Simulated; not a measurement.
Run report: GaH₃O, molecular dynamics (part 1 of 3)

- system: GaH₃O
- method: RKS PBE/def2-TZVP

It belongs to a series of runs on one base structure; here: dynamics from the highest image of the converged band.

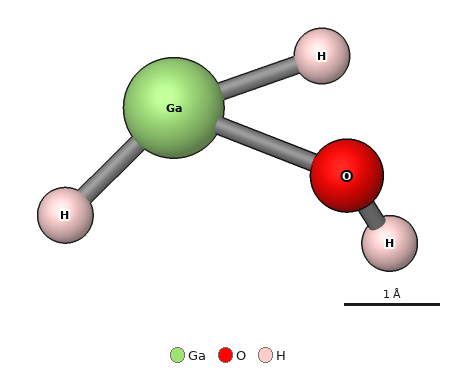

Figure 1. The structure as given in the input (ball-and-stick view, seen on its broad side). Sticks mark near contacts.

### The input
```yaml
crystal:
  periodic: [false, false, false]
  atoms:
    - { symbol: Ga, position_ang: [0.221125, 0.111933, -0.463784] }
    - { symbol: O, position_ang: [0.893103, 0.181846, 1.46194] }
    - { symbol: H, position_ang: [0.651447, -0.509627, 2.111867] }
    - { symbol: H, position_ang: [1.661137, -0.159295, 0.301854] }
    - { symbol: H, position_ang: [-1.381512, 0.093743, -0.583476] }
basis:
  gaussian: { orbitals: def2-TZVP }
hamiltonian:
  xc: pbe
md:
  timestep: 0.5
  n_steps: 200
  ensemble: nve
  temperature: 100.0
  initial_velocities: maxwell_boltzmann
  seed: 2132
```

Command:
```bash
dft run input.yaml --threads 2 --pin off --max-ram 3072MiB --backend cpu --events-out ev --progress --plain --runs-dir out
```

### What the program printed
```
Engine: dft, x86_64-unknown-linux-gnu
Functional definition: PBE
  parameter kappa = 0.804
  parameter beta = 0.06672455060314922
  exchange = pbe_x(kappa = kappa, mu = beta*pi^2/3)
  correlation = pbe_c(beta = beta)
651 factors; their error is unknown
mean field evaluation 1: about -54452.3202 eV, gradient 7.8e1 eV
mean field evaluation 2: about -54276.0939 eV, gradient 2.2e2 eV
mean field evaluation 4: about -54456.9215 eV, gradient 5.0e1 eV
mean field evaluation 8: about -54462.7024 eV, gradient 5.5e-1 eV
mean field evaluation 16: about -54462.6905 eV, gradient 3.3e-3 eV
mean field -54462.69048738 eV, -2001.4669592739 hartree, gradient 1.4e-5 eV, S^2 0.000000; 0 other end points of the search recorded, 0 dependent functions left out
the calculation of the forces begins
reference -54462.69052092 eV, -2001.4669605062 hartree; 21, 21 occupied and 76, 76 virtual orbitals, 651 factors
md step     0: t =     0.00 fs  T =   100.0 K  F+E_penalty+E_count = -54462.69048738 eV  E_kin = 0.038778 eV  conserved = -54462.65170939 eV  (29 SCF iters)
these checks for a lower state are left out or cut short: starts, cluster_reference, orbital_swaps, neighbouring_geometries, increment
651 factors; their error is unknown
mean field -54462.68965840 eV, -2001.4669288094 hartree, gradient 2.1e-5 eV, S^2 0.000000; 0 other end points of the search recorded, 0 dependent functions left out
the calculation of the forces begins
reference -54462.68969194 eV, -2001.4669300417 hartree; 21, 21 occupied and 76, 76 virtual orbitals, 651 factors
md step     1: t =     0.50 fs  T =    97.9 K  F+E_penalty+E_count = -54462.68965840 eV  E_kin = 0.037969 eV  conserved = -54462.65168986 eV  (30 SCF iters)
[... from here on the SCF iterations and repeated set-up lines of each step are left out, up to the last step ...]
md step     2: t =     1.00 fs  T =    92.4 K  F+E_penalty+E_count = -54462.68748416 eV  E_kin = 0.035845 eV  conserved = -54462.65163897 eV  (30 SCF iters)
md step     3: t =     1.50 fs  T =    85.6 K  F+E_penalty+E_count = -54462.68476383 eV  E_kin = 0.033184 eV  conserved = -54462.65157941 eV  (29 SCF iters)
md step     4: t =     2.00 fs  T =    79.7 K  F+E_penalty+E_count = -54462.68243732 eV  E_kin = 0.030903 eV  conserved = -54462.65153404 eV  (30 SCF iters)
md step     5: t =     2.50 fs  T =    76.6 K  F+E_penalty+E_count = -54462.68122329 eV  E_kin = 0.029705 eV  conserved = -54462.65151847 eV  (30 SCF iters)
md step     6: t =     3.00 fs  T =    76.9 K  F+E_penalty+E_count = -54462.68136869 eV  E_kin = 0.029831 eV  conserved = -54462.65153750 eV  (31 SCF iters)
md step     7: t =     3.50 fs  T =    79.9 K  F+E_penalty+E_count = -54462.68257252 eV  E_kin = 0.030989 eV  conserved = -54462.65158385 eV  (31 SCF iters)
md step     8: t =     4.00 fs  T =    83.7 K  F+E_penalty+E_count = -54462.68410139 eV  E_kin = 0.032461 eV  conserved = -54462.65164015 eV  (31 SCF iters)
md step     9: t =     4.50 fs  T =    86.1 K  F+E_penalty+E_count = -54462.68506891 eV  E_kin = 0.033386 eV  conserved = -54462.65168299 eV  (30 SCF iters)
md step    10: t =     5.00 fs  T =    85.4 K  F+E_penalty+E_count = -54462.68480544 eV  E_kin = 0.033114 eV  conserved = -54462.65169112 eV  (30 SCF iters)
md step    11: t =     5.50 fs  T =    81.3 K  F+E_penalty+E_count = -54462.68318711 eV  E_kin = 0.031531 eV  conserved = -54462.65165570 eV  (30 SCF iters)
md step    12: t =     6.00 fs  T =    75.2 K  F+E_penalty+E_count = -54462.68076418 eV  E_kin = 0.029176 eV  conserved = -54462.65158826 eV  (30 SCF iters)
md step    13: t =     6.50 fs  T =    69.8 K  F+E_penalty+E_count = -54462.67857520 eV  E_kin = 0.027056 eV  conserved = -54462.65151885 eV  (30 SCF iters)
md step    14: t =     7.00 fs  T =    67.6 K  F+E_penalty+E_count = -54462.67768485 eV  E_kin = 0.026204 eV  conserved = -54462.65148112 eV  (30 SCF iters)
md step    15: t =     7.50 fs  T =    70.1 K  F+E_penalty+E_count = -54462.67867270 eV  E_kin = 0.027181 eV  conserved = -54462.65149208 eV  (30 SCF iters)
md step    16: t =     8.00 fs  T =    76.9 K  F+E_penalty+E_count = -54462.68137592 eV  E_kin = 0.029835 eV  conserved = -54462.65154090 eV  (30 SCF iters)
md step    17: t =     8.50 fs  T =    86.3 K  F+E_penalty+E_count = -54462.68505193 eV  E_kin = 0.033456 eV  conserved = -54462.65159568 eV  (30 SCF iters)
md step    18: t =     9.00 fs  T =    96.0 K  F+E_penalty+E_count = -54462.68886052 eV  E_kin = 0.037238 eV  conserved = -54462.65162290 eV  (30 SCF iters)
md step    19: t =     9.50 fs  T =   105.1 K  F+E_penalty+E_count = -54462.69237785 eV  E_kin = 0.040773 eV  conserved = -54462.65160455 eV  (29 SCF iters)
md step    20: t =    10.00 fs  T =   114.3 K  F+E_penalty+E_count = -54462.69588196 eV  E_kin = 0.044339 eV  conserved = -54462.65154330 eV  (30 SCF iters)
md step    21: t =    10.50 fs  T =   126.0 K  F+E_penalty+E_count = -54462.70032341 eV  E_kin = 0.048867 eV  conserved = -54462.65145625 eV  (30 SCF iters)
md step    22: t =    11.00 fs  T =   143.6 K  F+E_penalty+E_count = -54462.70706666 eV  E_kin = 0.055702 eV  conserved = -54462.65136465 eV  (30 SCF iters)
md step    23: t =    11.50 fs  T =   170.9 K  F+E_penalty+E_count = -54462.71755886 eV  E_kin = 0.066274 eV  conserved = -54462.65128511 eV  (30 SCF iters)
md step    24: t =    12.00 fs  T =   211.0 K  F+E_penalty+E_count = -54462.73306546 eV  E_kin = 0.081840 eV  conserved = -54462.65122518 eV  (30 SCF iters)
md step    25: t =    12.50 fs  T =   266.6 K  F+E_penalty+E_count = -54462.75455263 eV  E_kin = 0.103371 eV  conserved = -54462.65118171 eV  (31 SCF iters)
md step    26: t =    13.00 fs  T =   339.4 K  F+E_penalty+E_count = -54462.78274028 eV  E_kin = 0.131597 eV  conserved = -54462.65114339 eV  (31 SCF iters)
md step    27: t =    13.50 fs  T =   431.2 K  F+E_penalty+E_count = -54462.81829274 eV  E_kin = 0.167196 eV  conserved = -54462.65109687 eV  (31 SCF iters)
md step    28: t =    14.00 fs  T =   544.2 K  F+E_penalty+E_count = -54462.86204989 eV  E_kin = 0.211011 eV  conserved = -54462.65103919 eV  (30 SCF iters)
md step    29: t =    14.50 fs  T =   681.1 K  F+E_penalty+E_count = -54462.91510876 eV  E_kin = 0.264111 eV  conserved = -54462.65099818 eV  (29 SCF iters)
md step    30: t =    15.00 fs  T =   844.3 K  F+E_penalty+E_count = -54462.97845592 eV  E_kin = 0.327397 eV  conserved = -54462.65105857 eV  (30 SCF iters)
md step    31: t =    15.50 fs  T =  1032.6 K  F+E_penalty+E_count = -54463.05178576 eV  E_kin = 0.400404 eV  conserved = -54462.65138159 eV  (30 SCF iters)
md step    32: t =    16.00 fs  T =  1235.5 K  F+E_penalty+E_count = -54463.13128534 eV  E_kin = 0.479105 eV  conserved = -54462.65218048 eV  (30 SCF iters)
md step    33: t =    16.50 fs  T =  1426.8 K  F+E_penalty+E_count = -54463.20687392 eV  E_kin = 0.553301 eV  conserved = -54462.65357303 eV  (30 SCF iters)
md step    34: t =    17.00 fs  T =  1562.6 K  F+E_penalty+E_count = -54463.26118991 eV  E_kin = 0.605964 eV  conserved = -54462.65522615 eV  (30 SCF iters)
md step    35: t =    17.50 fs  T =  1597.1 K  F+E_penalty+E_count = -54463.27528819 eV  E_kin = 0.619311 eV  conserved = -54462.65597672 eV  (30 SCF iters)
md step    36: t =    18.00 fs  T =  1524.1 K  F+E_penalty+E_count = -54463.24533978 eV  E_kin = 0.591025 eV  conserved = -54462.65431458 eV  (29 SCF iters)
md step    37: t =    18.50 fs  T =  1420.6 K  F+E_penalty+E_count = -54463.20150707 eV  E_kin = 0.550900 eV  conserved = -54462.65060749 eV  (30 SCF iters)
md step    38: t =    19.00 fs  T =  1419.0 K  F+E_penalty+E_count = -54463.19879117 eV  E_kin = 0.550275 eV  conserved = -54462.64851601 eV  (30 SCF iters)
md step    39: t =    19.50 fs  T =  1586.6 K  F+E_penalty+E_count = -54463.26614729 eV  E_kin = 0.615264 eV  conserved = -54462.65088292 eV  (46 SCF iters)
md step    40: t =    20.00 fs  T =  1842.7 K  F+E_penalty+E_count = -54463.36982834 eV  E_kin = 0.714560 eV  conserved = -54462.65526824 eV  (30 SCF iters)
md step    41: t =    20.50 fs  T =  2032.6 K  F+E_penalty+E_count = -54463.44584329 eV  E_kin = 0.788188 eV  conserved = -54462.65765496 eV  (29 SCF iters)
md step    42: t =    21.00 fs  T =  2059.1 K  F+E_penalty+E_count = -54463.45566180 eV  E_kin = 0.798495 eV  conserved = -54462.65716687 eV  (30 SCF iters)
md step    43: t =    21.50 fs  T =  1926.1 K  F+E_penalty+E_count = -54463.40210628 eV  E_kin = 0.746897 eV  conserved = -54462.65520879 eV  (29 SCF iters)
md step    44: t =    22.00 fs  T =  1698.2 K  F+E_penalty+E_count = -54463.31167123 eV  E_kin = 0.658524 eV  conserved = -54462.65314772 eV  (29 SCF iters)
md step    45: t =    22.50 fs  T =  1451.7 K  F+E_penalty+E_count = -54463.21452562 eV  E_kin = 0.562947 eV  conserved = -54462.65157888 eV  (29 SCF iters)
md step    46: t =    23.00 fs  T =  1248.4 K  F+E_penalty+E_count = -54463.13469252 eV  E_kin = 0.484120 eV  conserved = -54462.65057257 eV  (29 SCF iters)
md step    47: t =    23.50 fs  T =  1129.7 K  F+E_penalty+E_count = -54463.08810790 eV  E_kin = 0.438092 eV  conserved = -54462.65001633 eV  (30 SCF iters)
md step    48: t =    24.00 fs  T =  1119.2 K  F+E_penalty+E_count = -54463.08379017 eV  E_kin = 0.433986 eV  conserved = -54462.64980421 eV  (30 SCF iters)
md step    49: t =    24.50 fs  T =  1225.6 K  F+E_penalty+E_count = -54463.12518857 eV  E_kin = 0.475274 eV  conserved = -54462.64991505 eV  (30 SCF iters)
md step    50: t =    25.00 fs  T =  1444.1 K  F+E_penalty+E_count = -54463.21041830 eV  E_kin = 0.559978 eV  conserved = -54462.65043987 eV  (29 SCF iters)
md step    51: t =    25.50 fs  T =  1752.0 K  F+E_penalty+E_count = -54463.33096448 eV  E_kin = 0.679396 eV  conserved = -54462.65156890 eV  (30 SCF iters)
md step    52: t =    26.00 fs  T =  2103.3 K  F+E_penalty+E_count = -54463.46911286 eV  E_kin = 0.815602 eV  conserved = -54462.65351091 eV  (30 SCF iters)
md step    53: t =    26.50 fs  T =  2422.3 K  F+E_penalty+E_count = -54463.59556692 eV  E_kin = 0.939331 eV  conserved = -54462.65623623 eV  (30 SCF iters)
md step    54: t =    27.00 fs  T =  2611.1 K  F+E_penalty+E_count = -54463.67143444 eV  E_kin = 1.012524 eV  conserved = -54462.65890997 eV  (30 SCF iters)
md step    55: t =    27.50 fs  T =  2587.4 K  F+E_penalty+E_count = -54463.66270235 eV  E_kin = 1.003360 eV  conserved = -54462.65934276 eV  (30 SCF iters)
md step    56: t =    28.00 fs  T =  2366.1 K  F+E_penalty+E_count = -54463.57270637 eV  E_kin = 0.917524 eV  conserved = -54462.65518227 eV  (29 SCF iters)
md step    57: t =    28.50 fs  T =  2120.9 K  F+E_penalty+E_count = -54463.47080751 eV  E_kin = 0.822430 eV  conserved = -54462.64837712 eV  (29 SCF iters)
md step    58: t =    29.00 fs  T =  2090.7 K  F+E_penalty+E_count = -54463.45710567 eV  E_kin = 0.810726 eV  conserved = -54462.64637960 eV  (28 SCF iters)
md step    59: t =    29.50 fs  T =  2341.0 K  F+E_penalty+E_count = -54463.55967304 eV  E_kin = 0.907786 eV  conserved = -54462.65188742 eV  (28 SCF iters)
md step    60: t =    30.00 fs  T =  2685.5 K  F+E_penalty+E_count = -54463.69955109 eV  E_kin = 1.041397 eV  conserved = -54462.65815397 eV  (30 SCF iters)
md step    61: t =    30.50 fs  T =  2889.7 K  F+E_penalty+E_count = -54463.78044196 eV  E_kin = 1.120573 eV  conserved = -54462.65986899 eV  (30 SCF iters)
md step    62: t =    31.00 fs  T =  2861.2 K  F+E_penalty+E_count = -54463.76741980 eV  E_kin = 1.109516 eV  conserved = -54462.65790342 eV  (29 SCF iters)
md step    63: t =    31.50 fs  T =  2649.0 K  F+E_penalty+E_count = -54463.68214090 eV  E_kin = 1.027222 eV  conserved = -54462.65491852 eV  (29 SCF iters)
md step    64: t =    32.00 fs  T =  2356.2 K  F+E_penalty+E_count = -54463.56610477 eV  E_kin = 0.913691 eV  conserved = -54462.65241399 eV  (30 SCF iters)
md step    65: t =    32.50 fs  T =  2078.4 K  F+E_penalty+E_count = -54463.45671016 eV  E_kin = 0.805971 eV  conserved = -54462.65073931 eV  (28 SCF iters)
md step    66: t =    33.00 fs  T =  1883.2 K  F+E_penalty+E_count = -54463.38003161 eV  E_kin = 0.730248 eV  conserved = -54462.64978327 eV  (29 SCF iters)
md step    67: t =    33.50 fs  T =  1810.0 K  F+E_penalty+E_count = -54463.35128978 eV  E_kin = 0.701890 eV  conserved = -54462.64939953 eV  (29 SCF iters)
md step    68: t =    34.00 fs  T =  1874.7 K  F+E_penalty+E_count = -54463.37652995 eV  E_kin = 0.726971 eV  conserved = -54462.64955898 eV  (28 SCF iters)
md step    69: t =    34.50 fs  T =  2069.6 K  F+E_penalty+E_count = -54463.45292244 eV  E_kin = 0.802549 eV  conserved = -54462.65037296 eV  (29 SCF iters)
md step    70: t =    35.00 fs  T =  2360.1 K  F+E_penalty+E_count = -54463.56723435 eV  E_kin = 0.915194 eV  conserved = -54462.65204045 eV  (29 SCF iters)
md step    71: t =    35.50 fs  T =  2678.6 K  F+E_penalty+E_count = -54463.69338361 eV  E_kin = 1.038721 eV  conserved = -54462.65466262 eV  (26 SCF iters)
md step    72: t =    36.00 fs  T =  2925.4 K  F+E_penalty+E_count = -54463.79218373 eV  E_kin = 1.134420 eV  conserved = -54462.65776341 eV  (29 SCF iters)
md step    73: t =    36.50 fs  T =  2993.8 K  F+E_penalty+E_count = -54463.82051149 eV  E_kin = 1.160948 eV  conserved = -54462.65956315 eV  (29 SCF iters)
md step    74: t =    37.00 fs  T =  2841.3 K  F+E_penalty+E_count = -54463.75901408 eV  E_kin = 1.101783 eV  conserved = -54462.65723143 eV  (29 SCF iters)
md step    75: t =    37.50 fs  T =  2577.6 K  F+E_penalty+E_count = -54463.65011423 eV  E_kin = 0.999557 eV  conserved = -54462.65055733 eV  (29 SCF iters)
md step    76: t =    38.00 fs  T =  2442.1 K  F+E_penalty+E_count = -54463.59298858 eV  E_kin = 0.946995 eV  conserved = -54462.64599356 eV  (29 SCF iters)
md step    77: t =    38.50 fs  T =  2584.6 K  F+E_penalty+E_count = -54463.65175247 eV  E_kin = 1.002248 eV  conserved = -54462.64950476 eV  (28 SCF iters)
md step    78: t =    39.00 fs  T =  2891.4 K  F+E_penalty+E_count = -54463.77771356 eV  E_kin = 1.121209 eV  conserved = -54462.65650500 eV  (30 SCF iters)
md step    79: t =    39.50 fs  T =  3116.9 K  F+E_penalty+E_count = -54463.86845054 eV  E_kin = 1.208662 eV  conserved = -54462.65978831 eV  (31 SCF iters)
md step    80: t =    40.00 fs  T =  3118.7 K  F+E_penalty+E_count = -54463.86797334 eV  E_kin = 1.209358 eV  conserved = -54462.65861528 eV  (29 SCF iters)
md step    81: t =    40.50 fs  T =  2913.0 K  F+E_penalty+E_count = -54463.78531208 eV  E_kin = 1.129600 eV  conserved = -54462.65571215 eV  (28 SCF iters)
md step    82: t =    41.00 fs  T =  2595.1 K  F+E_penalty+E_count = -54463.65938227 eV  E_kin = 1.006317 eV  conserved = -54462.65306552 eV  (28 SCF iters)
md step    83: t =    41.50 fs  T =  2263.2 K  F+E_penalty+E_count = -54463.52888997 eV  E_kin = 0.877609 eV  conserved = -54462.65128097 eV  (28 SCF iters)
md step    84: t =    42.00 fs  T =  1988.3 K  F+E_penalty+E_count = -54463.42129117 eV  E_kin = 0.771012 eV  conserved = -54462.65027952 eV  (29 SCF iters)
md step    85: t =    42.50 fs  T =  1812.3 K  F+E_penalty+E_count = -54463.35261287 eV  E_kin = 0.702778 eV  conserved = -54462.64983490 eV  (29 SCF iters)
md step    86: t =    43.00 fs  T =  1754.7 K  F+E_penalty+E_count = -54463.33022471 eV  E_kin = 0.680434 eV  conserved = -54462.64979066 eV  (28 SCF iters)
md step    87: t =    43.50 fs  T =  1817.7 K  F+E_penalty+E_count = -54463.35496985 eV  E_kin = 0.704850 eV  conserved = -54462.65011973 eV  (29 SCF iters)
md step    88: t =    44.00 fs  T =  1987.3 K  F+E_penalty+E_count = -54463.42155590 eV  E_kin = 0.770626 eV  conserved = -54462.65092965 eV  (28 SCF iters)
md step    89: t =    44.50 fs  T =  2229.8 K  F+E_penalty+E_count = -54463.51711066 eV  E_kin = 0.864680 eV  conserved = -54462.65243029 eV  (48 SCF iters)
md step    90: t =    45.00 fs  T =  2485.3 K  F+E_penalty+E_count = -54463.61856228 eV  E_kin = 0.963766 eV  conserved = -54462.65479601 eV  (30 SCF iters)
md step    91: t =    45.50 fs  T =  2665.2 K  F+E_penalty+E_count = -54463.69127848 eV  E_kin = 1.033517 eV  conserved = -54462.65776165 eV  (31 SCF iters)
md step    92: t =    46.00 fs  T =  2670.1 K  F+E_penalty+E_count = -54463.69527927 eV  E_kin = 1.035394 eV  conserved = -54462.65988557 eV  (30 SCF iters)
md step    93: t =    46.50 fs  T =  2451.3 K  F+E_penalty+E_count = -54463.60889189 eV  E_kin = 0.950560 eV  conserved = -54462.65833234 eV  (30 SCF iters)
md step    94: t =    47.00 fs  T =  2106.3 K  F+E_penalty+E_count = -54463.46850421 eV  E_kin = 0.816763 eV  conserved = -54462.65174091 eV  (30 SCF iters)
md step    95: t =    47.50 fs  T =  1891.9 K  F+E_penalty+E_count = -54463.37910227 eV  E_kin = 0.733624 eV  conserved = -54462.64547870 eV  (30 SCF iters)
md step    96: t =    48.00 fs  T =  2022.6 K  F+E_penalty+E_count = -54463.43182594 eV  E_kin = 0.784321 eV  conserved = -54462.64750460 eV  (29 SCF iters)
md step    97: t =    48.50 fs  T =  2428.5 K  F+E_penalty+E_count = -54463.59711413 eV  E_kin = 0.941721 eV  conserved = -54462.65539288 eV  (29 SCF iters)
md step    98: t =    49.00 fs  T =  2827.3 K  F+E_penalty+E_count = -54463.75684487 eV  E_kin = 1.096370 eV  conserved = -54462.66047464 eV  (30 SCF iters)
md step    99: t =    49.50 fs  T =  3002.8 K  F+E_penalty+E_count = -54463.82465035 eV  E_kin = 1.164434 eV  conserved = -54462.66021641 eV  (28 SCF iters)
md step   100: t =    50.00 fs  T =  2924.8 K  F+E_penalty+E_count = -54463.79142816 eV  E_kin = 1.134163 eV  conserved = -54462.65726563 eV  (28 SCF iters)
md step   101: t =    50.50 fs  T =  2680.3 K  F+E_penalty+E_count = -54463.69352967 eV  E_kin = 1.039360 eV  conserved = -54462.65416918 eV  (30 SCF iters)
md step   102: t =    51.00 fs  T =  2379.9 K  F+E_penalty+E_count = -54463.57479019 eV  E_kin = 0.922877 eV  conserved = -54462.65191315 eV  (30 SCF iters)
md step   103: t =    51.50 fs  T =  2111.1 K  F+E_penalty+E_count = -54463.46921284 eV  E_kin = 0.818656 eV  conserved = -54462.65055642 eV  (29 SCF iters)
md step   104: t =    52.00 fs  T =  1929.5 K  F+E_penalty+E_count = -54463.39812578 eV  E_kin = 0.748232 eV  conserved = -54462.64989360 eV  (30 SCF iters)
md step   105: t =    52.50 fs  T =  1863.2 K  F+E_penalty+E_count = -54463.37226378 eV  E_kin = 0.722499 eV  conserved = -54462.64976512 eV  (28 SCF iters)
md step   106: t =    53.00 fs  T =  1917.6 K  F+E_penalty+E_count = -54463.39376374 eV  E_kin = 0.743605 eV  conserved = -54462.65015885 eV  (29 SCF iters)
md step   107: t =    53.50 fs  T =  2076.1 K  F+E_penalty+E_count = -54463.45629185 eV  E_kin = 0.805069 eV  conserved = -54462.65122317 eV  (28 SCF iters)
md step   108: t =    54.00 fs  T =  2294.8 K  F+E_penalty+E_count = -54463.54309457 eV  E_kin = 0.889896 eV  conserved = -54462.65319831 eV  (28 SCF iters)
md step   109: t =    54.50 fs  T =  2496.6 K  F+E_penalty+E_count = -54463.62426944 eV  E_kin = 0.968129 eV  conserved = -54462.65614093 eV  (28 SCF iters)
```

Cost: the PBE/def2-TZVP dynamics run behind this (5 atoms in its input) needed 72 s (wall time) on 2 threads of AMD EPYC 9R45 (Zen 5), with a peak memory of 0.15 GiB. The host was shared, and the program was a development build.
